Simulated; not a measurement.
## Electronic structure of C4H12Ge (SMILES C[CH2][GeH2][CH2]C) in real space

The calculation's input:

```
crystal:
  periodic: [false, false, false]
  atoms:
    - {symbol: C, position_ang: [0.152100, 0.679892, -2.052869]}
    - {symbol: C, position_ang: [1.038572, 0.928272, -0.840065]}
    - {symbol: Ge, position_ang: [1.138144, -0.617439, 0.367070]}
    - {symbol: C, position_ang: [-0.658527, -1.135285, 0.967174]}
    - {symbol: C, position_ang: [-1.405316, -0.001937, 1.657209]}
    - {symbol: H, position_ang: [0.120956, 1.550195, -2.714482]}
    - {symbol: H, position_ang: [0.510191, -0.167199, -2.644426]}
    - {symbol: H, position_ang: [-0.878055, 0.458403, -1.760468]}
    - {symbol: H, position_ang: [2.057146, 1.178153, -1.149441]}
    - {symbol: H, position_ang: [0.673815, 1.783138, -0.263077]}
    - {symbol: H, position_ang: [2.005373, -0.264729, 1.596823]}
    - {symbol: H, position_ang: [1.802668, -1.800700, -0.372598]}
    - {symbol: H, position_ang: [-1.215220, -1.490589, 0.095043]}
    - {symbol: H, position_ang: [-0.553985, -1.994011, 1.635978]}
    - {symbol: H, position_ang: [-2.398000, -0.317451, 1.990624]}
    - {symbol: H, position_ang: [-1.544436, 0.853666, 0.990617]}
    - {symbol: H, position_ang: [-0.864429, 0.357420, 2.536988]}
basis:
  gaussian: {orbitals: def2-TZVPP}
hamiltonian: {xc: pbe0, dispersion: d4}
output: {orbitals: {seedname: orbitals}}
```

Run with:

```sh
dft run in.yaml --threads 4 --pin off --events-out ev --progress --plain --max-ram 11315MiB
```

Geometry: PBE0-D4/def2-TZVP.

These are results of RKS PBE0-D4/def2-TZVPP, not measurements.

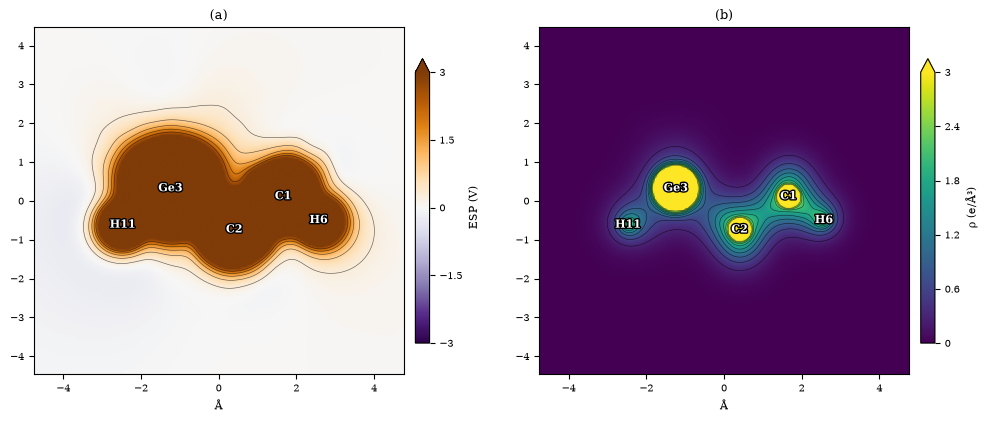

Figure 1. (a) molecular electrostatic potential; (b) electron density on the plane of atoms C2, C1 and H6.

Read the bonding off the picture.

- The section cuts through C, Ge and H sites.
- C–C (1.52 Å): ρ is about 1.6 e/Å³ halfway.
- C–Ge (1.96 Å): ρ at the midpoint is about 0.87 e/Å³.
- C–H (1.09 Å): ρ at the midpoint is about 2 e/Å³.
- Ge–H (1.55 Å): the density is about 1 e/Å³ at the midpoint.
- The potential has no marked negative region in this plane.

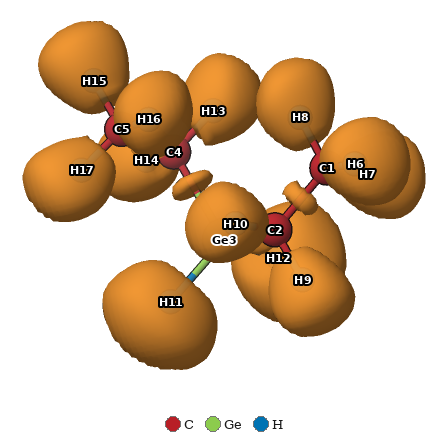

Figure 2. Isosurface of the electron localisation function at 0.85 (orange), seen at a tilt. Core shells and regions of very low density are left out.

Describe the localisation domains.

The ELF exceeds this value in two regions between bonded C–C atoms (shared pairs), twelve regions around hydrogen nuclei and two lobes of the valence shell of C pointing towards Ge (polar bonds).


C–C (1.52 Å): the ELF peaks at about 0.95 between the atoms; a shared electron pair. C–Ge (1.96 Å): the ELF peaks at about 0.95 between the atoms; localised, covalent bonding.

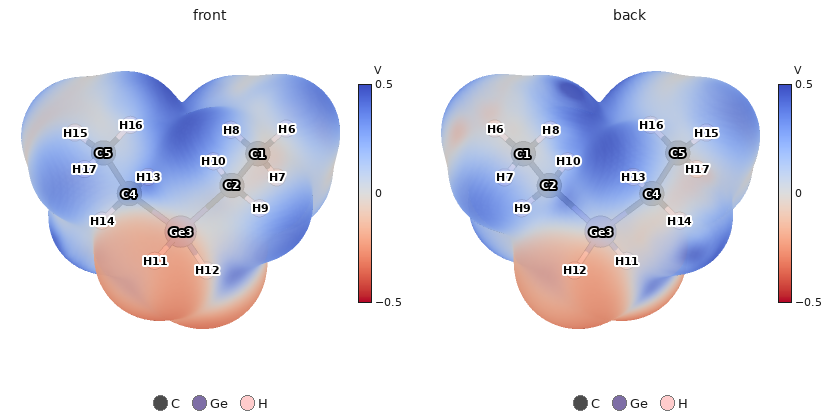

Figure 3. The molecular electrostatic potential painted on the density surface at 0.001 e/bohr³, seen from the front and from behind; the colour scale runs from red (negative) to blue (positive).

Describe the electrostatic potential map.

The most negative region (about −0.3 V) lies over H11 and H12, the most positive (about +0.5 V, or +12 kcal/mol for a unit charge) over the H atoms.

Timing: the PBE0-D4/def2-TZVPP single point behind this (17 atoms in its input) took 6.5 s on 4 threads of Arm Neoverse V2. The host was shared, so the time is rough. The program was a development build.
